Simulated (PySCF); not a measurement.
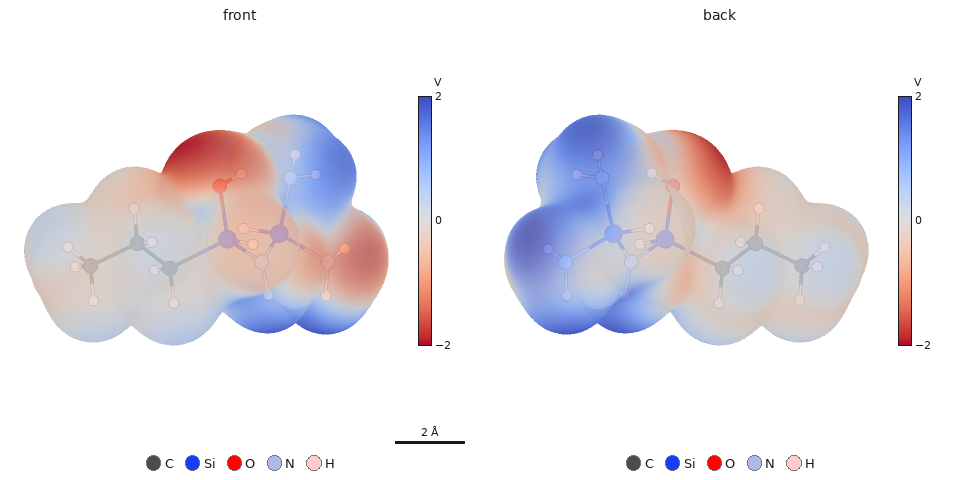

Figure. C3H15N3OSi2. The molecular electrostatic potential painted on the density surface at 0.002 e/bohr³, seen from the front and from behind; the colour scale runs from red (negative) to blue (positive).

Geometry: GFN2-xTB.

All numbers below come from PBE0/pcSseg-1, SCF density, gas phase, non-relativistic in PySCF 2.14.0.

| atom | x (Å) | y (Å) | z (Å) |
| --- | --- | --- | --- |
| C | -4.1032 | -0.1569 | -0.4895 |
| C | -2.7851 | 0.6068 | -0.4252 |
| C | -1.7085 | -0.1628 | 0.3324 |
| Si | -0.0610 | 0.7772 | 0.3683 |
| O | 0.3224 | 1.2133 | -1.1417 |
| N | 1.2390 | -0.2084 | 0.9749 |
| Si | 2.6073 | -0.7496 | 0.0871 |
| N | 3.0449 | 0.5642 | -0.9648 |
| N | 3.8317 | -1.0903 | 1.2605 |
| H | -3.9612 | -1.1182 | -0.9806 |
| H | -4.4898 | -0.3408 | 0.5119 |
| H | -4.8472 | 0.4073 | -1.0484 |
| H | -2.4288 | 0.8057 | -1.4369 |
| H | -2.9447 | 1.5734 | 0.0582 |
| H | -1.5778 | -1.1401 | -0.1373 |
| H | -2.0573 | -0.3529 | 1.3488 |
| H | -0.1403 | 1.9674 | 1.2309 |
| H | 1.2594 | 1.1019 | -1.3601 |
| H | 1.1288 | -0.5806 | 1.9002 |
| H | 2.3050 | -1.8495 | -0.8395 |
| H | 3.7048 | 0.3655 | -1.7005 |
| H | 3.3200 | 1.4165 | -0.5005 |
| H | 3.5868 | -1.6794 | 2.0385 |
| H | 4.7432 | -1.3501 | 0.9211 |

> Which sites attract a positive test charge, and which a negative one?

A positive charge is drawn to the negative regions and a negative charge to the positive ones. The most negative region (about −1.9 V) lies over O5, the most positive (about +1.8 V) over H19, H21, H23 and H24. O5 is a likely acceptor of a hydrogen bond.

> How polar is the molecule by this calculation?

Its dipole moment is 3.99 D.

Run time: the PBE0/pcSseg-1 NMR shielding run behind this (24 atoms in its input) needed 79 s of wall time on one thread of Arm Neoverse V1, with a peak memory of 1.1 GiB. The host was shared with other jobs.
